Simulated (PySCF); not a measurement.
## Geometry relaxation, with input and output: COS

- system: COS, SMILES O=C=S
- method: B3LYP/pcSseg-2 tight geometry optimisation and Hessian, gas phase (PySCF 2.14.0)

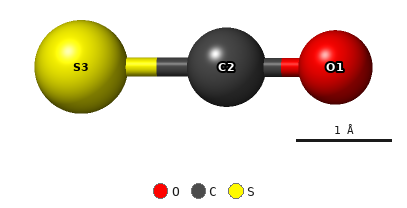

Figure 1. The structure as given in the input (ball-and-stick view, seen on its broad side; atoms are numbered from 1 in the order of the input). Bond lengths as drawn: C–O 1.15 Å and C–S 1.54 Å.

**Input file**
```
{"job": {"xc": "B3LYP", "basis": "pcSseg-2", "grid": 2, "temperatures": [200, 500], "kind": "geom"}, "charge": 0, "multiplicity": 1}
O     -1.259627     0.720666    -0.025815
C     -0.112139     0.598112    -0.017641
S      1.417689     0.434727    -0.006758
```

The first line tells a small driver script what to run in PySCF; the rest is the geometry in Å.

Run on 1 CPU thread, shared host.

Run as:
```bash
OMP_NUM_THREADS=1 python <driver script> task.json out
```

**What the program printed**
```
step   0  E = -13922.0759128 eV  max force = 1.24300
step   1  E = -13922.0908620 eV  max force = 0.20800
step   2  E = -13922.0911593 eV  max force = 0.01372
step   3  E = -13922.0911608 eV  max force = 0.00013
step   4  E = -13922.0911608 eV  max force = 0.00013
harmonic wavenumbers (cm-1): 528.1 528.2 878.8 2111.3
```

**Trajectory as extended XYZ (Å, eV, eV/Å), 5 frames, from step=0 to step=4**
```
3
Properties=species:S:1:pos:R:3:forces:R:3 step=0 energy=-13922.07591
O    -1.2596    0.7207   -0.0258   -0.2831   0.0301  -0.0020
C    -0.1121    0.5981   -0.0176   -0.9599   0.1027  -0.0068
S     1.4177    0.4347   -0.0068    1.2430  -0.1329   0.0088
3
Properties=species:S:1:pos:R:3:forces:R:3 step=1 energy=-13922.09086
O    -1.2678    0.7215   -0.0259    0.0479  -0.0050   0.0004
C    -0.1186    0.5988   -0.0177   -0.2080   0.0221  -0.0015
S     1.4323    0.4332   -0.0067    0.1601  -0.0171   0.0011
3
Properties=species:S:1:pos:R:3:forces:R:3 step=2 energy=-13922.09116
O    -1.2685    0.7216   -0.0259    0.0022  -0.0003   0.0000
C    -0.1199    0.5989   -0.0177   -0.0137   0.0016  -0.0001
S     1.4343    0.4330   -0.0066    0.0115  -0.0013   0.0001
3
Properties=species:S:1:pos:R:3:forces:R:3 step=3 energy=-13922.09116
O    -1.2685    0.7216   -0.0259    0.0000   0.0001   0.0000
C    -0.1200    0.5990   -0.0177   -0.0001  -0.0001   0.0000
S     1.4344    0.4329   -0.0066    0.0001   0.0000   0.0000
3
Properties=species:S:1:pos:R:3:forces:R:3 step=4 energy=-13922.09116
O    -1.2685    0.7216   -0.0259    0.0000   0.0001   0.0000
C    -0.1200    0.5990   -0.0177   -0.0001  -0.0001   0.0000
S     1.4344    0.4329   -0.0066    0.0001   0.0000   0.0000
```

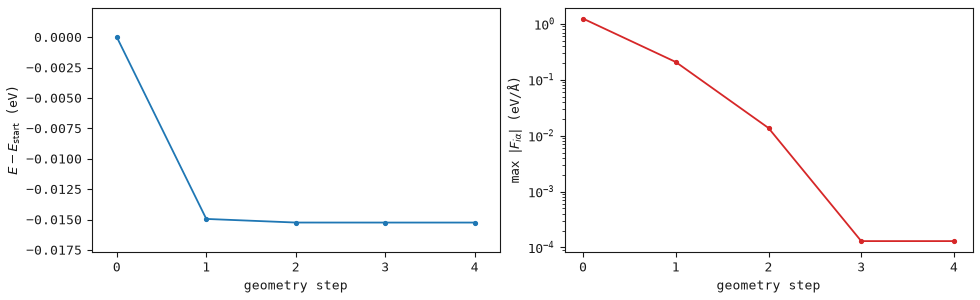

Figure 2. Progress of the relaxation, step by step (steps are counted from 0).

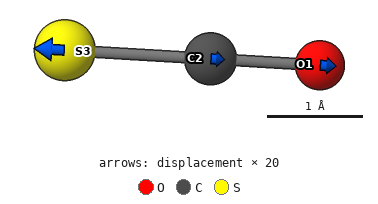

Figure 3. The starting structure with the displacements as blue arrows, magnified 20 times (ball-and-stick view, seen at a tilt). The two geometries are laid on each other by the best rigid fit. Over 4 geometry steps the energy falls by 0.015 eV. The largest force component goes from 1.2 to 0.00013 eV/Å. The largest move after the best rigid fit is that of S3, 0.017 Å. By element the largest moves are S 0.017 Å, O 0.009 Å, C 0.008 Å. Among the contacts that change: C2–S3 1.539 → 1.563 Å. (Atoms are counted from 1 in the order of the input.)

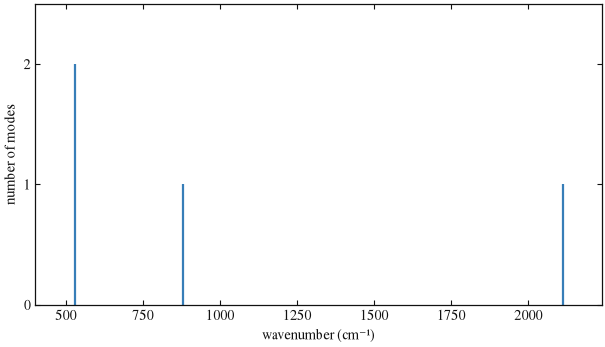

Figure 4. Harmonic vibrational wavenumbers from the force constants; neighbouring modes closer than 7 cm⁻¹ are counted in one stick. 4 modes from 528 to 2111 cm⁻¹, none imaginary.

**Results in brief**

- outcome: converged
- wavenumbers, lowest and highest: 528 and 2111 cm⁻¹
- wall time: 61 s
- peak memory: 0.48 GiB

Hardware used: one thread of Intel Xeon Platinum 8488C. The machine was shared with other jobs.
